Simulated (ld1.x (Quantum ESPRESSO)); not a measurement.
**Pseudopotential generation for tungsten: TM, LDA (PW92)**

Task: generate the file, and judge it by its errors in other configurations, its logarithmic derivatives, its ghosts and its cutoff.

The numbers are computed with ld1.x (Quantum ESPRESSO) 7.5 (LDA (PW92), scalar-relativistic, spin-unpolarised reference atom).

### Step 1. Starting point

Typed settings, in words:

```json
{"element": "tungsten (W, Z = 74)", "type": "norm-conserving Troullier–Martins (Kleinman–Bylander form)", "frozen core": "[Xe]", "valence charge": "20", "reference configuration": "4f14 5d4 6s2 6p0", "partial waves": "6s (bound): rc 2.50 bohr; 6p (bound, empty): rc 3.20 bohr; 5d (bound): rc 1.90 bohr; 4f (bound): rc 1.05 bohr", "local potential": "all-electron potential smoothed inside 1.00 bohr (lloc = -1)", "core correction": "Bessel-smoothed model core inside 0.55 bohr"}
```

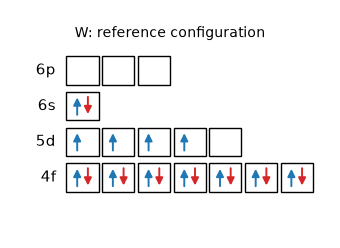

The outer shells as boxes. The arrows follow Hund's rule for the drawing; the calculation itself is spin-unpolarised.

The nodes and maxima of the atom's own shells, from an earlier all-electron run, set the scale for the radii.

All-electron outer shells of the reference configuration (LDA (PW92), scalar-relativistic, ld1.x):

```tsv
shell	level (eV)	outermost node (bohr)	outermost maximum (bohr)
5s	-79.30	0.53	0.96
5p	-43.39	0.57	1.09
4f	-33.46	–	0.43
6s	-5.90	1.28	2.64
5d	-4.68	0.63	1.50
6p	-1.46	1.54	3.75
```

### Step 2. The generation run

W.in

```
 &input
   title='W', zed=74., rel=1, dft='PW', iswitch=3,
   config='[Xe] 4f14 5d4 6s2 6p0',
   nld=4, rlderiv=3.50, eminld=-4.0, emaxld=5.0, deld=0.02
 /
 &inputp
   pseudotype=2, tm=.true., lloc=-1, rcloc=1.00,
   nlcc=.true., new_core_ps=.true., rcore=0.55,
   file_pseudopw='W.UPF', file_wfcaegen='ae.wfc', file_wfcncgen='nc.wfc', file_beta='beta', file_chi='chi'
 /
4
6S  1  0   2.00   0.00  2.50  2.50  0.0
6P  2  1   0.00   0.00  3.20  3.20  0.0
5D  3  2   4.00   0.00  1.90  1.90  0.0
4F  4  3  14.00   0.00  1.05  1.05  0.0
 &test
   configts(1)='4f14 5d4 6s2 6p0'
 /
```

On the command line:

```console
$ ld1.x < W.in > W.out
```

What the program wrote to W.out (without the banner and most projector matrices):

```text
     Program LD1 v.7.5
     --------------------------- All-electron run ----------------------------

     W
     scalar relativistic calculation

     atomic number is 74.00
     dft =PW   lsd =0 sic =0 latt =0  beta=0.20 tr2=1.0E-14
     Exchange-correlation= PW
                           (   1   4   0   0   0   0   0)
     mesh =1273 r(mesh) =  99.08072 a.u. xmin = -7.00 dx = 0.01250
     1 Ry =  13.60569312 eV, c = 137.03599908

     n l     nl                  e(Ry)          e(Ha)          e(eV)
     1 0     1S 1( 2.00)     -5103.7240     -2551.8620    -69439.7028
     2 0     2S 1( 2.00)      -880.9785      -440.4892    -11986.3226
     2 1     2P 1( 6.00)      -770.7235      -385.3618    -10486.2276
     3 0     3S 1( 2.00)      -202.8579      -101.4290     -2760.0225
     3 1     3P 1( 6.00)      -170.2140       -85.1070     -2315.8792
     4 0     4S 1( 2.00)       -41.7991       -20.8996      -568.7063
     4 1     4P 1( 6.00)       -31.0871       -15.5435      -422.9614
     3 2     3D 1(10.00)      -132.6099       -66.3050     -1804.2500
     5 0     5S 1( 2.00)        -5.8283        -2.9142       -79.2981
     5 1     5P 1( 6.00)        -3.1888        -1.5944       -43.3859
     4 2     4D 1(10.00)       -17.5113        -8.7557      -238.2538
     4 3     4F 1(14.00)        -2.4594        -1.2297       -33.4614
     5 2     5D 1( 4.00)        -0.3439        -0.1720        -4.6793
     6 0     6S 1( 2.00)        -0.4339        -0.2169        -5.9032
     6 1     6P 1( 0.00)        -0.1075        -0.0538        -1.4629

     final scf error:  9.5E-15 reached in  31 iterations

     Etot =  -32266.189607 Ry,  -16133.094803 Ha, -439003.874037 eV

     Ekin =   35550.584431 Ry,   17775.292216 Ha,  483690.342117 eV
     Encl =  -79801.972058 Ry,  -39900.986029 Ha,-1085761.142435 eV
     Eh   =   12611.759538 Ry,    6305.879769 Ha,  171591.730010 eV
     Exc  =    -626.561517 Ry,    -313.280759 Ha,   -8524.803730 eV

     normalization and overlap integrals

     s(1S/1S) =  1.000000  <r> =   0.0184  <r2> =    0.0005  r(max) =   0.0115
     s(2S/2S) =  1.000000  <r> =   0.0776  <r2> =    0.0071  r(max) =   0.0661
     s(2P/2P) =  1.000000  <r> =   0.0695  <r2> =    0.0059  r(max) =   0.0541
     s(3S/3S) =  1.000000  <r> =   0.2012  <r2> =    0.0463  r(max) =   0.1865
     s(3P/3P) =  1.000000  <r> =   0.2014  <r2> =    0.0470  r(max) =   0.1842
     s(4S/4S) =  1.000000  <r> =   0.4498  <r2> =    0.2284  r(max) =   0.4204
     s(4P/4P) =  1.000000  <r> =   0.4783  <r2> =    0.2603  r(max) =   0.4419
     s(3D/3D) =  1.000000  <r> =   0.1824  <r2> =    0.0390  r(max) =   0.1490
     s(5S/5S) =  1.000000  <r> =   1.0662  <r2> =    1.2782  r(max) =   0.9593
     s(5P/5P) =  1.000000  <r> =   1.2492  <r2> =    1.7719  r(max) =   1.0870
     s(4D/4D) =  1.000000  <r> =   0.5116  <r2> =    0.3034  r(max) =   0.4531
     s(4F/4F) =  1.000000  <r> =   0.6078  <r2> =    0.4644  r(max) =   0.4257
     s(5D/5D) =  1.000000  <r> =   2.0692  <r2> =    5.2456  r(max) =   1.5045
     s(6S/6S) =  1.000000  <r> =   3.1581  <r2> =   11.3922  r(max) =   2.6404
     s(6P/6P) =  1.000000  <r> =   4.7126  <r2> =   26.0015  r(max) =   3.7469

     ------------------------ End of All-electron run ------------------------

     --------------------- Generating NC pseudopotential ---------------------

      Generating local potential from pseudized AE potential:
      Matching radius rcloc =   1.0000

      Local pseudo, rcloc= 0.996 Estimated cut-off energy=    25.04 Ry

      Computing core charge for nlcc:

       r > 0.55 : true rho core
      Core charge pseudized with two Bessel functions
      Integrated core pseudo-charge :  35.62

      Wfc   6S  rcut= 2.512  Using Troullier-Martins method

      Wfc   6P  rcut= 3.225  Using Troullier-Martins method

      Wfc   5D  rcut= 1.908  Using Troullier-Martins method

      Wfc   4F  rcut= 1.047  Using Troullier-Martins method

     ------------------- End of pseudopotential generation -------------------

     [... the all-electron block is printed once more ...]


     Computing logarithmic derivative in   3.49805
     Computing logarithmic derivative in   3.49805
     Computing the partial wave expansion
     R is outside the sphere for l=    0 j= 0.00
     R is outside the sphere for l=    1 j= 0.00
     R is outside the sphere for l=    2 j= 0.00
     R is outside the sphere for l=    3 j= 0.00

     ---------------------- Testing the pseudopotential ----------------------

     W
     scalar relativistic calculation

     atomic number is 74.00   valence charge is 20.00
     dft =PW   lsd =0 sic =0 latt =0  beta=0.20 tr2=1.0E-14
     mesh =1273 r(mesh) =  99.08072 xmin = -7.00 dx = 0.01250

     n l     nl             e AE (Ry)        e PS (Ry)    De AE-PS (Ry)
     4 3     4F   1(14.00)       -2.45937       -2.45938        0.00001
     3 2     5D   1( 4.00)       -0.34392       -0.34392        0.00000
     1 0     6S   1( 2.00)       -0.43387       -0.43387        0.00000
     2 1     6P   1( 0.00)       -0.10752       -0.10752       -0.00000

     eps = 4.2E-16  iter =  6

     Etot =  -32266.189607 Ry,  -16133.094803 Ha, -439003.874037 eV
     Etotps =  -550.504863 Ry,    -275.252431 Ha,   -7490.000227 eV

     Ekin =     745.488095 Ry,     372.744047 Ha,   10142.882243 eV
     Encl =   -1141.130407 Ry,    -570.565204 Ha,  -15525.870135 eV
     Ehrt =     376.337580 Ry,     188.168790 Ha,    5120.333620 eV
     Ecxc =    -211.383073 Ry,    -105.691537 Ha,   -2876.013226 eV
     (Ecc =    -142.621998 Ry,     -71.310999 Ha,   -1940.471142 eV)
     Epseu=    -319.817057 Ry,    -159.908528 Ha,   -4351.332729 eV

     ---------------------- End of pseudopotential test ----------------------
```

Run time: 3.8 s. Hardware: 1 thread of Neoverse-V1, shared host. This counts the later configuration tests of the new file too.

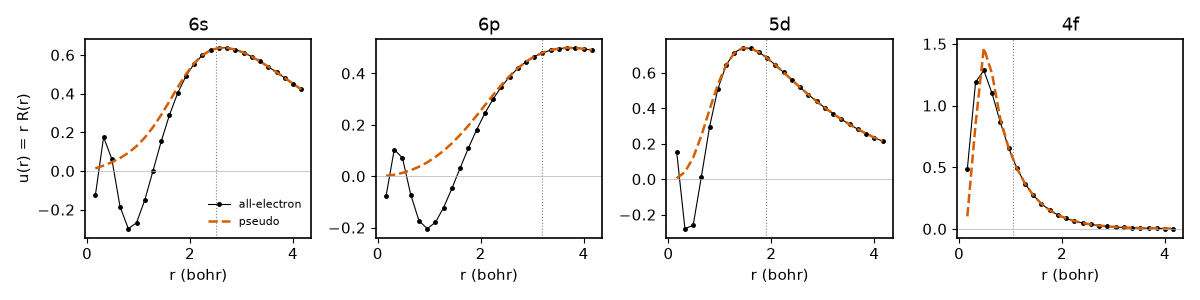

Bound waves of the atom and their pseudo partners (6s, 6p, 5d, 4f), with the matching radii dotted. The curves join 26 sampled radii, too few to resolve the innermost nodes.

[end of part 1 of 2]
